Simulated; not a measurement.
CH₅B₃ (charge +1, doublet)

The calculation's input:

```
crystal:
  periodic: [false, false, false]
  atoms:
    - {symbol: C, position_ang: [0.194998, -0.551437, 0.286178]}
    - {symbol: B, position_ang: [-1.161384, -0.255474, 1.139979]}
    - {symbol: B, position_ang: [0.460260, 0.218329, 1.550031]}
    - {symbol: B, position_ang: [-0.428177, -1.852620, 0.579788]}
    - {symbol: H, position_ang: [-2.310903, 0.013076, 1.134244]}
    - {symbol: H, position_ang: [1.262334, 0.910481, 2.063300]}
    - {symbol: H, position_ang: [-0.620659, 0.133858, 2.304425]}
    - {symbol: H, position_ang: [0.576182, -0.287666, -0.706526]}
    - {symbol: H, position_ang: [-0.741056, -2.984345, 0.590668]}
basis:
  gaussian: {orbitals: def2-TZVPD}
output: {forces: true, orbitals: {seedname: orbitals}}
magnetization: {spin_polarized: true, initial_magnetization: 1}
total_charge: 1
hamiltonian: {xc: {name: PBE0}}
```

Run with:

```sh
dft run input.yaml --threads 1 --pin off --max-ram 2610MiB --events-out events.jsonl --progress --plain --runs-dir runs
```

Geometry: B3LYP/6-31G*.

Method: isolated molecule in a Gaussian basis; Kohn-Sham density functional theory, functional PBE0.

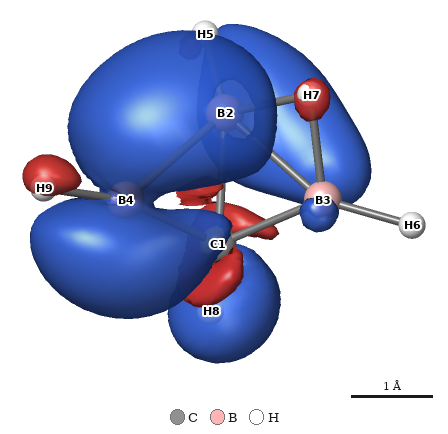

Figure 1. Isosurfaces of the spin density (α minus β) at +0.015 (blue) and −0.015 e/Å³ (red), seen across its widest extent.

### Where is the unpaired spin?

The unpaired spin (1 electron) lies mostly on B4 (about 0.4), B2 (about 0.3) and C1 (about 0.1), in electrons by Hirshfeld's partition.

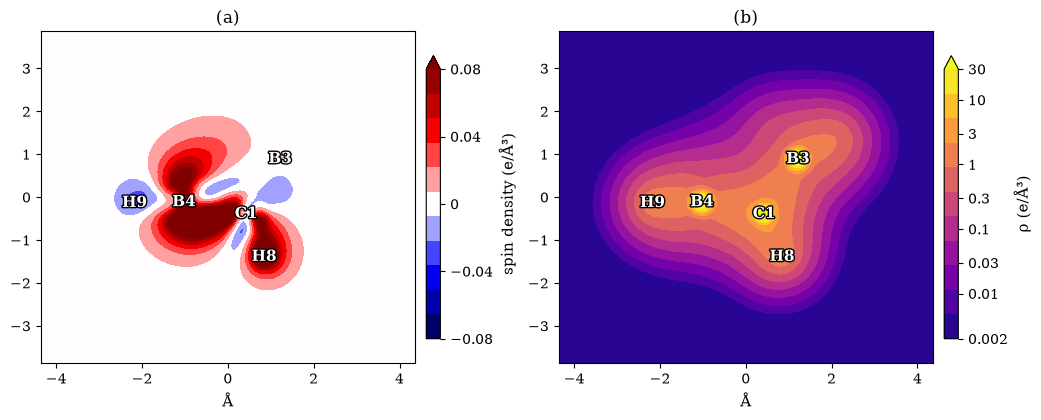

Figure 2. (a) spin density; (b) electron density on the plane of atoms B3, C1 and B4.

### Read the bonding off the picture.

- Atoms in the plane: C, B and H.
- C–B (1.47 Å): ρ at the midpoint is about 1.6 e/Å³.
- C–H (1.10 Å): the density is about 2 e/Å³ at the midpoint.
- B–H (1.17 Å): the density is about 1.4 e/Å³ at the midpoint.

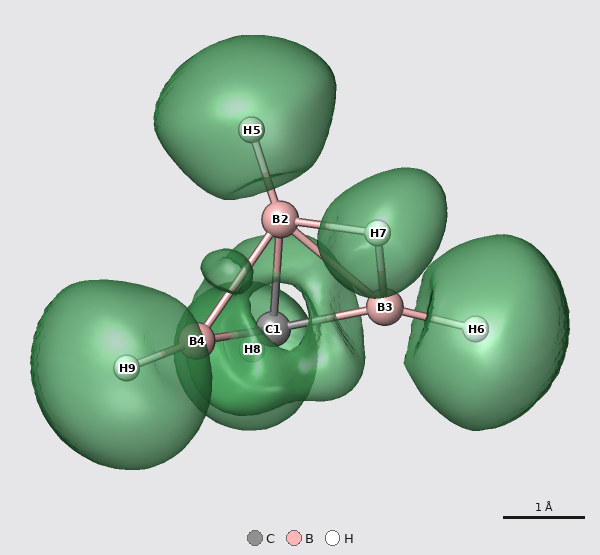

Figure 3. Isosurface of the ELF at 0.75 (green), seen at a tilt. Only the valence region is drawn (cores and ρ < 0.01 e/Å³ removed).

### Describe the localisation domains.

The surface consists of five regions around hydrogen nuclei and one joined region spread over several atoms (B, C), in which their bonds and any lone pairs are merged. Profiles from the grid: C–B (1.47 Å): the ELF peaks at about 0.90 between the atoms: a covalent bond. B–B (1.74 Å): the ELF peaks at about 0.65 between the atoms.

Run time: the run behind this (9 atoms in its input) took 19 s of wall time on one thread of Arm Neoverse N1. The host was shared, so the time is rough. The program was a development build.
